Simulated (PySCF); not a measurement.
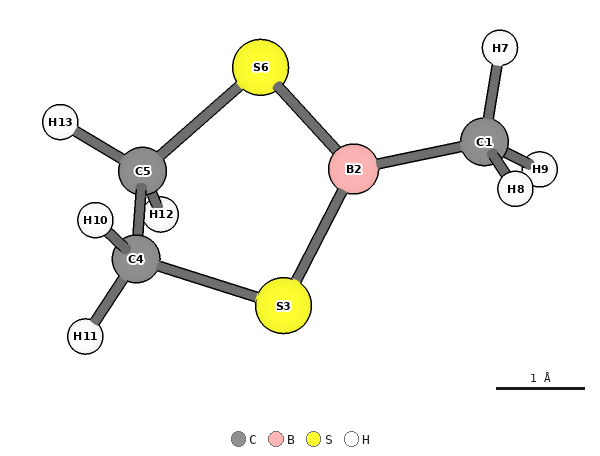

**Figure 1.** The input geometry of the first run (ball-and-stick view, seen at a tilt; atoms are numbered from 1 in the order of the input).

**Two runs on C3H7BS2**

System: C3H7BS2.
Method of the first run: GIAO PBE0/STO-3G NMR shielding, non-relativistic, gas phase (PySCF 2.14.0).

The geometry comes from this level: PBE0-D3(BJ)/def2-SVP. Text and figures count atoms from 1; the logs count them from 0 in places.

### Input, the first run
```
{"job": {"kind": "nmr", "xc": "PBE0", "basis": "STO-3G", "pop": true}, "charge": 0, "multiplicity": 1}
C      2.412196     0.543031     0.073525
B      0.890604     0.168189     0.025479
S      0.134430    -0.731947    -1.340953
C     -1.487413    -0.970691    -0.530324
C     -1.780679     0.200499     0.383253
S     -0.272199     0.642488     1.317677
H      2.785211     0.629776     1.105128
H      3.043938    -0.172083    -0.473174
H      2.551446     1.531511    -0.397909
H     -1.441800    -1.912393     0.038738
H     -2.256727    -1.075116    -1.309920
H     -2.092700     1.085545    -0.192873
H     -2.576994    -0.042781     1.102397
```

The first line tells a small driver script what to run in PySCF; the rest is the geometry in Å.

Command:
```bash
OMP_NUM_THREADS=1 python <driver script> task.json out
```

Hardware: 1 CPU thread, shared host.

### Output (the first run)
```
coarse grid: 11936 points
cycle   1  E = -928.9164087202  dE =  2.133e-01  |g| = 2.832e-01  |ddm| = 4.634e+00
cycle   2  E = -928.9222879922  dE = -5.879e-03  |g| = 2.878e-01  |ddm| = 9.462e-01
cycle   3  E = -928.9507665881  dE = -2.848e-02  |g| = 4.135e-02  |ddm| = 4.736e-01
cycle   4  E = -928.9513480723  dE = -5.815e-04  |g| = 1.375e-02  |ddm| = 8.259e-02
cycle   5  E = -928.9514120998  dE = -6.403e-05  |g| = 2.700e-03  |ddm| = 2.341e-02
cycle   6  E = -928.9514143616  dE = -2.262e-06  |g| = 8.305e-04  |ddm| = 4.908e-03
final grid: 105928 points
cycle   7  E = -928.9314846047  dE =  8.304e-07  |g| = 6.883e-03  |ddm| = 1.987e-02
cycle   8  E = -928.9314756222  dE =  8.982e-06  |g| = 8.488e-03  |ddm| = 2.342e-02
cycle   9  E = -928.9315016947  dE = -2.607e-05  |g| = 4.333e-04  |ddm| = 1.315e-02
cycle  10  E = -928.9315017577  dE = -6.295e-08  |g| = 4.334e-05  |ddm| = 6.763e-04
cycle  11  E = -928.9315017582  dE = -5.766e-10  |g| = 1.831e-05  |ddm| = 8.617e-05
converged SCF energy = -928.9315017582

GIAO shielding tensors (ppm)
atom      isotropic    diamagn.    paramagn.     s11        s22        s33       span
  0 C      225.537     244.295     -18.758    217.625    225.182    233.804     16.179
  1 B       53.027     204.754    -151.727      9.452     27.118    122.510    113.058
  2 S      623.789    1046.009    -422.219    527.711    627.578    716.080    188.369
  3 C      194.672     247.296     -52.624    160.144    207.225    216.646     56.502
  4 C      194.775     247.395     -52.620    160.528    207.169    216.628     56.100
  5 S      625.057    1046.104    -421.047    528.619    628.793    717.759    189.140
  6 H       31.762      29.557       2.204     26.408     30.059     38.818     12.410
  7 H       31.740      29.492       2.248     26.399     30.016     38.804     12.405
  8 H       32.178      29.410       2.768     28.094     28.608     39.831     11.737
  9 H       30.902      31.381      -0.479     25.946     28.120     38.640     12.694
 10 H       30.820      29.795       1.026     24.734     27.964     39.763     15.029
 11 H       30.941      31.482      -0.541     25.995     28.109     38.718     12.723
 12 H       30.813      29.856       0.957     24.745     27.952     39.742     14.997
```

For the second run the input was changed thus:
```diff
-"basis": "STO-3G"
+"basis": "pcSseg-2"
```

What does this change do to the results?

The total energy of the second run is 6619.1 kcal/mol lower, which measures the change of settings and not a stability. The HOMO goes from −3.59 to −6.81 eV. The LUMO goes from 3.41 to −0.44 eV. The dipole moment goes from 1.35 to 1.50 D. Of all shieldings, the largest change is that of S6, by −207.5 ppm. The SCF takes 13 iterations against 11. The basis functions go from 45 to 328.

### Output (the second run)
```
coarse grid: 11936 points
cycle   1  E = -939.4339354638  dE =  6.077e-01  |g| = 3.471e-01  |ddm| = 2.565e+00
cycle   2  E = -939.4336205807  dE =  3.149e-04  |g| = 3.502e-01  |ddm| = 6.606e-01
cycle   3  E = -939.4662634198  dE = -3.264e-02  |g| = 6.078e-02  |ddm| = 3.529e-01
cycle   4  E = -939.4670301008  dE = -7.667e-04  |g| = 3.318e-02  |ddm| = 7.870e-02
cycle   5  E = -939.4673172802  dE = -2.872e-04  |g| = 4.427e-03  |ddm| = 3.107e-02
cycle   6  E = -939.4673211987  dE = -3.919e-06  |g| = 2.691e-03  |ddm| = 8.008e-03
final grid: 105928 points
cycle   7  E = -939.4796512841  dE = -6.870e-05  |g| = 1.343e-02  |ddm| = 3.894e-02
cycle   8  E = -939.4796125519  dE =  3.873e-05  |g| = 1.824e-02  |ddm| = 2.315e-02
cycle   9  E = -939.4796934022  dE = -8.085e-05  |g| = 1.400e-03  |ddm| = 1.494e-02
cycle  10  E = -939.4796938521  dE = -4.499e-07  |g| = 2.752e-04  |ddm| = 1.614e-03
cycle  11  E = -939.4796938688  dE = -1.670e-08  |g| = 1.063e-04  |ddm| = 2.809e-04
cycle  12  E = -939.4796938713  dE = -2.530e-09  |g| = 3.881e-05  |ddm| = 1.311e-04
cycle  13  E = -939.4796938718  dE = -4.497e-10  |g| = 4.748e-06  |ddm| = 4.345e-05
converged SCF energy = -939.4796938718

GIAO shielding tensors (ppm)
atom      isotropic    diamagn.    paramagn.     s11        s22        s33       span
  0 C      182.008     242.957     -60.948    163.096    186.591    196.338     33.242
  1 B       27.203     198.521    -171.318    -13.546      1.634     93.520    107.066
  2 S      416.694    1058.704    -642.010    312.836    383.002    554.246    241.410
  3 C      139.605     244.780    -105.175     97.192    159.472    162.150     64.958
  4 C      139.572     244.734    -105.162     97.561    159.284    161.869     64.308
  5 S      417.571    1058.820    -641.249    312.085    384.960    555.668    243.582
  6 H       30.136      28.819       1.318     25.337     29.212     35.861     10.524
  7 H       30.055      28.768       1.287     25.026     29.151     35.987     10.961
  8 H       30.551      28.310       2.241     26.872     27.488     37.294     10.423
  9 H       28.138      30.479      -2.340     22.351     26.864     35.200     12.849
 10 H       28.048      28.963      -0.915     22.409     26.296     35.440     13.032
 11 H       28.203      30.517      -2.314     22.401     26.879     35.327     12.926
 12 H       28.030      29.013      -0.982     22.412     26.290     35.389     12.977
```

### The two runs side by side

| quantity | the first run | the second run |
| --- | --- | --- |
| outcome | converged | converged |
| total energy (hartree) | −928.931502 | −939.479694 |
| HOMO (eV) | −3.59 | −6.81 |
| LUMO (eV) | 3.41 | −0.44 |
| dipole moment (D) | 1.35 | 1.50 |
| shielding of C1 (ppm) | 225.5 | 182.0 |
| shielding of B2 (ppm) | 53.0 | 27.2 |
| shielding of S3 (ppm) | 623.8 | 416.7 |
| shielding of C4 (ppm) | 194.7 | 139.6 |
| shielding of C5 (ppm) | 194.8 | 139.6 |
| shielding of S6 (ppm) | 625.1 | 417.6 |
| shielding of H13 (ppm) | 30.8 | 28.0 |
| SCF iterations | 11 | 13 |
| basis functions | 45 | 328 |
| wall time (shared host) | 3.8 s | 60 s |

Hardware for the timed runs behind this: one thread of Arm Neoverse V1. The machines were shared with other jobs.
